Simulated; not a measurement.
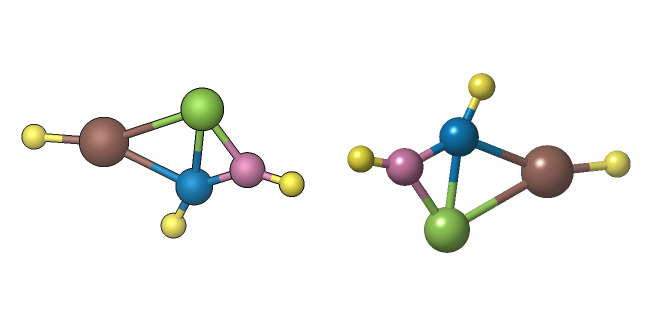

Two views of one molecule. Colours: boron blue, magnesium brown, silicon green, carbon pink, hydrogen yellow.

The geometry was computed by an optimisation with PBE-D4/def2-SVP. No frequency run is at hand to confirm it as a minimum.

Question: Which formula does it have?

Answer: CH₃BMgSi, 7 atoms: 1 carbon, 3 hydrogen, 1 boron, 1 magnesium and 1 silicon.

Question: Give the symmetry (Schoenflies symbol).

Answer: Cs.

Question: How many atoms are distinct by symmetry?

Answer: 7: 1 B, 1 Mg, 1 Si, 1 C, 1 H, 1 H, 1 H.

Question: Count the bonded pairs by element.

Answer: 1 B–Mg, 1 Mg–Si, 1 C–B, 1 Mg–H, 1 C–Si, 1 B–Si, 1 B–H, 1 C–H. Sticks follow a distance rule.

Cost: a run of the calculation behind this (7 atoms in its input) took 32 s of wall time on 2 threads of Arm Neoverse V2. The host was shared with other jobs. The program was a development build.
